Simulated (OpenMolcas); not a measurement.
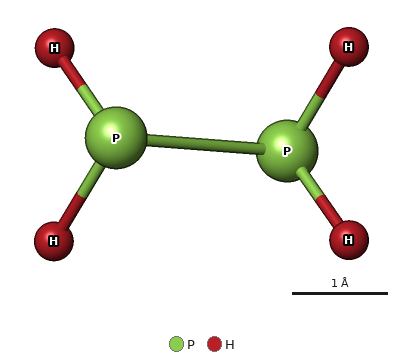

The structure as given in the input (ball-and-stick view, seen at a tilt). Bond lengths as drawn: H–P 1.42 Å and P–P 2.23 Å.

## Single-point calculation, with input and output: P$_{2}$H$_{4}$

System: P$_{2}$H$_{4}$, multiplicity 3.
Method: CASSCF/STO-3G (OpenMolcas 26.06).

The geometry is that of the parent species in another charge or spin state. The geometry comes from this level: PBE0-D4/def2-TZVP.

### The program's output
```
--- Start Module: gateway ---

                                              &GATEWAY

                       available to each process: 1.9 GB of memory, 1 thread

 Basis Set     1 Label: P.STO-3G
 Basis set is read from library:.
 basistype.tbl is not found

 Basis Set     2 Label: H.STO-3G
 Basis set is read from library:.
 basistype.tbl is not found

++    Symmetry information:
      ---------------------

                    Character Table for C1

                             E
                    a        1  x, y, xy, Rz, z, xz, Ry, yz, Rx, I
--

++    Basis set information:
      ----------------------

      Basis set label: P.STO-3G.........

      Electronic valence basis set:
      ------------------
      Associated Effective Charge  15.000000 au
      Associated Actual Charge     15.000000 au
      Nuclear Model: Point charge

      Shell  nPrim  nBasis  Cartesian Spherical Contaminant
         s       9       3        X
         p       6       2        X

      Basis set label: H.STO-3G.........

      Electronic valence basis set:
      ------------------
      Associated Effective Charge   1.000000 au
      Associated Actual Charge      1.000000 au
      Nuclear Model: Point charge

      Shell  nPrim  nBasis  Cartesian Spherical Contaminant
         s       3       1        X
--

++    Molecular structure info:
      -------------------------

                    ************************************************
                    **** Cartesian Coordinates / bohr, angstrom ****
                    ************************************************

     Center  Label                x              y              z                     x              y              z
        1      P1               0.689939      -1.981945      -0.155524              0.365100      -1.048800      -0.082300
        2      P2              -0.690128       1.982512       0.147588             -0.365200       1.049100       0.078100
        3      H3              -0.939194      -2.875407       1.785791             -0.497000      -1.521600       0.945000
        4      H4              -1.081112      -2.632200      -2.069061             -0.572100      -1.392900      -1.094900
        5      H5               0.950154       2.881076      -1.781823              0.502800       1.524600      -0.942900
        6      H6               1.070341       2.625963       2.073030              0.566400       1.389600       1.097000

                    ***************************************
                    *    InterNuclear Distances / bohr    *
                    ***************************************

               1 P1            2 P2            3 H3            4 H4            5 H5            6 H6
    1 P1       0.000000
    2 P2       4.208726        0.000000
    3 H3       2.687202        5.132750        0.000000
    4 H4       2.687206        5.134390        3.865123        0.000000
    5 H5       5.134348        2.687112        7.030975        5.882581        0.000000
    6 H6       5.132638        2.687119        5.863942        7.030928        3.865154        0.000000

                    *******************************************
                    *    InterNuclear Distances / angstrom    *
                    *******************************************

               1 P1            2 P2            3 H3            4 H4            5 H5            6 H6
    1 P1       0.000000
    2 P2       2.227162        0.000000
    3 H3       1.422006        2.716134        0.000000
    4 H4       1.422008        2.717002        2.045335        0.000000
    5 H5       2.716980        1.421958        3.720632        3.112928        0.000000
    6 H6       2.716075        1.421962        3.103064        3.720607        2.045351        0.000000

                    **************************************
                    *    Valence Bond Angles / degree    *
                    **************************************
                          Atom centers                 Phi
                      3 H3       1 P1       4 H4        91.97
                      5 H5       2 P2       6 H6        91.98
--

            Nuclear Potential Energy             88.61905391 au

--- Stop Module: gateway /rc=_RC_ALL_IS_WELL_ ---

--- Start Module: seward ---

                                              &SEWARD

                       available to each process: 1.9 GB of memory, 1 thread

               SEWARD will generate:
                  Multipole Moment integrals up to order  2
                  Kinetic Energy integrals
                  Nuclear Attraction integrals (point charge)
                  One-Electron Hamiltonian integrals
                  Velocity integrals
                  Orbital angular momentum around ( -0.0001   0.0003  -0.0036 )
                  Velocity quadrupole around ( -0.0001   0.0003  -0.0036 )
                  Two-Electron Repulsion integrals

                   Integrals are discarded if absolute value <: 1.00E-14
                   Integral cutoff threshold is set to       <: 1.00E-16

            Nuclear Potential Energy             88.61905391 au

      Basis set specifications :
      Symmetry species         a
      Basis functions           22

--- Stop Module: seward /rc=_RC_ALL_IS_WELL_ ---

--- Start Module: rasscf ---

                                              &RASSCF

                       available to each process: 1.9 GB of memory, 1 thread

      Header of the ONEINT file:
      --------------------------

      OrdInt status: non-squared

      Cartesian coordinates in angstrom:
      -----------------------------------------------------
      No.  Label        X            Y            Z
      -----------------------------------------------------
       1   P1         0.36510000  -1.04880000  -0.08230000
       2   P2        -0.36520000   1.04910000   0.07810000
       3   H3        -0.49700000  -1.52160000   0.94500000
       4   H4        -0.57210000  -1.39290000  -1.09490000
       5   H5         0.50280000   1.52460000  -0.94290000
       6   H6         0.56640000   1.38960000   1.09700000
      -----------------------------------------------------
      Nuclear repulsion energy =   88.61905391

++    Wave function specifications:
      -----------------------------

      Number of closed shell electrons          32
      Number of electrons in active shells       2
      Max number of holes in RAS1 space          0
      Max nr of electrons in RAS3 space          0
      Number of inactive orbitals               16
      Number of active orbitals                  2
      Number of secondary orbitals               4
      Spin quantum number                      1.0
      State symmetry                             1
--

++    Orbital specifications:
      -----------------------

      Symmetry species                           1
                                                 a
      Frozen orbitals                            0
      Inactive orbitals                         16
      Active orbitals                            2
      RAS1 orbitals                              0
      RAS2 orbitals                              2
      RAS3 orbitals                              0
      Secondary orbitals                         4
      Deleted orbitals                           0
      Number of basis functions                 22
--

++    CI expansion specifications:
      ----------------------------

      Number of CSFs                             1
      Number of determinants                     1
      Number of root(s) required                 1
      Root chosen for geometry opt.              1
      CI root used                               1

      highest root included in the CI            1
      max. size of the explicit Hamiltonian      1
--

++    Optimization specifications:
      ----------------------------

      RASSCF algorithm: Conventional
      Maximum number of macro iterations       200
      Maximum number of SX iterations          100
      Threshold for RASSCF energy            1.000E-08
      Threshold for max MO rotation          1.000E-01
      Threshold for max BLB element          1.000E-04
      Level shift parameter                  5.000E-01
      Make Quasi-Newton update
--

      The MO-coefficients are taken from the file:
      step1.UnaOrb
      Title:UHF natural orbitals

      Total molecular charge    0.00

      ************************************************************************************************************************
      *                                            Wave function control section                                             *
      ************************************************************************************************************************

                                         RASSCF iterations: Energy and convergence statistics
                                         ----------------------------------------------------

          iter iter root      energy       change     param      element    value   shift minimum  type update hh:mm:ss
 Nr of preliminary CI iterations:   1
        1   1    7    1  -675.91177053    0.00E+00   3.78E-03   17  19 1 -3.58E-03*  0.26   0.00    SX    NO    0:00:00
        2   1    6    1  -675.91181788   -4.74E-05*  1.66E-03   17  19 1 -1.28E-03*  0.26   0.00    SX    NO    0:00:00
        3   1    6    1  -675.91182821   -1.03E-05*  1.07E-03   18  22 1 -6.01E-04*  0.26   0.00    SX    NO    0:00:00
        4   1    6    1  -675.91183179   -3.58E-06*  7.32E-04   11  17 1 -3.97E-04*  0.26   0.00    SX    NO    0:00:00
        5   1    6    1  -675.91183332   -1.53E-06*  1.09E-03   11  17 1 -3.05E-04*  0.26   2.50    LS   YES    0:00:00
        6   1    5    1  -675.91183448   -1.16E-06* -5.97E-04   11  17 1 -1.69E-04*  0.26   1.37    QN   YES    0:00:00
        7   1    5    1  -675.91183466   -1.76E-07*  1.98E-04   17  19 1  5.54E-05   0.26   1.25    QN   YES    0:00:00
        8   1    5    1  -675.91183469   -3.05E-08*  7.42E-05   12  18 1  3.10E-05   0.26   1.49    QN   YES    0:00:00
        9   1    4    1  -675.91183470   -7.81E-09  -3.16E-05   18  22 1  1.04E-05   0.26   1.19    QN   YES    0:00:00
      Convergence after  9 iterations
       10   1    4    1  -675.91183470   -7.99E-10  -3.16E-05   12  22 1  6.34E-06   0.26   1.19    QN   YES    0:00:00

      ************************************************************************************************************************
                                                      Wave function printout:
                       occupation of active orbitals, and spin coupling of open shells (u,d: Spin up or down)
      ************************************************************************************************************************

      Note: transformation to natural orbitals
      has been made, which may change the order of the CSFs.

      printout of CI-coefficients larger than  0.05 for root  1
      energy=    -675.911835
      conf/sym  11     Coeff  Weight
             1  uu   1.00000 1.00000

      Natural orbitals and occupation numbers for root  1
      sym 1:   1.000000   1.000000

      ************************************************************************************************************************
      *                                                    Final results                                                     *
      ************************************************************************************************************************

++    Final optimization conditions:
      ------------------------------

      Average CI energy                            -675.91183470
      RASSCF energy for state  1                   -675.91183470
      Super-CI energy                                -0.00000000
      RASSCF energy change                           -0.00000000
      Max change in MO coefficients               3.264E-05
      Max non-diagonal density matrix element    -3.157E-05
      Maximum BLB matrix element                  6.343E-06
      (orbital pair  12,  22 in symmetry   1)
      Norm of electronic gradient            1.003E-05
--

      Final state energy(ies):
      ------------------------

::    RASSCF root number  1 Total energy:   -675.91183470
      Von Neumann Entropy (Root   1) =  1.00000

      Mulliken population analysis for root number:  1
      -----------------------------------------------

++    Molecular charges:
      ------------------

      Mulliken charges per centre
      ---------------------------

                P1      P2      H3      H4      H5      H6
      Total   14.7396 14.7396  1.1302  1.1301  1.1301  1.1302

      N-E      0.2604  0.2604 -0.1302 -0.1301 -0.1301 -0.1302

      Total electronic charge=   34.000000

      Total            charge=   -0.000000
--

      Expectation values of various properties for root number:  1
      -----------------------------------------------------------

++    Molecular properties:
      ---------------------

      Charge (e):
                      =   -0.0000
      Dipole Moment (debye):
      Origin of the operator (angstrom)=   -0.0000    0.0001   -0.0019
                   X=  1.1788E-04               Y=  1.1758E-04               Z=  6.7609E-04           Total=  6.9629E-04
      Quadrupole Moment (debye*angstrom):
      Origin of the operator (angstrom)=   -0.0000    0.0001   -0.0019
                  XX= -2.5657E+01              XY= -8.7237E-01              XZ= -4.0188E-02              YY= -2.4271E+01
                  YZ=  8.8347E-02              ZZ= -2.5173E+01
      In traceless form (debye*angstrom)
                  XX= -9.3491E-01              XY= -1.3086E+00              XZ= -6.0281E-02              YY=  1.1436E+00
                  YZ=  1.3252E-01              ZZ= -2.0870E-01
--

      Mulliken spin population analysis for root number:  1
      ---------------------------------------------------

++    Molecular charges:
      ------------------

      Mulliken spin population per centre
      ---------------------------

                P1      P2      H3      H4      H5      H6
      Total    0.9816  0.9816  0.0092  0.0092  0.0092  0.0092

      Total electronic spin=    2.000000
--

      Average orbitals are written to the RASORB file
      Natural orbitals for root   1 are written to the RASORB.1 file
      Spin density orbitals for root   1 are written to the SPDORB.1 file

--- Stop Module: rasscf /rc=_RC_ALL_IS_WELL_ ---

.##################.
.# Happy landing! #.
.##################.

    Timing: Wall=2.06 User=1.07 System=0.29
```

This output came from the following input.

### Input
```
&GATEWAY
  BasLib=$CurrDir
  Coord=geom.xyz
  Basis=STO-3G
  Group=NoSym

&SEWARD

&RASSCF
  FileOrb=$CurrDir/step1.UnaOrb
  Spin=3
  Nactel=2 0 0
  Inactive=16
  Ras2=2
  OrbListing=Nothing
  OrbAppear=Compact
```

### File geom.xyz
```
6

P      0.365100    -1.048800    -0.082300
P     -0.365200     1.049100     0.078100
H     -0.497000    -1.521600     0.945000
H     -0.572100    -1.392900    -1.094900
H      0.502800     1.524600    -0.942900
H      0.566400     1.389600     1.097000
```

Run as:
```bash
export MOLCAS_MEM=1860
pymolcas step2.inp > step2.log
```

### Key numbers

```csv
quantity,value
outcome,converged
total energy,−675.911835 hartree
CASSCF energy,−675.911835 hartree
basis functions,22
hardware,"1 thread of Arm Neoverse V2, 24 GiB of memory available, shared host"
wall time,2.3 s
peak memory,0.37 GiB
```
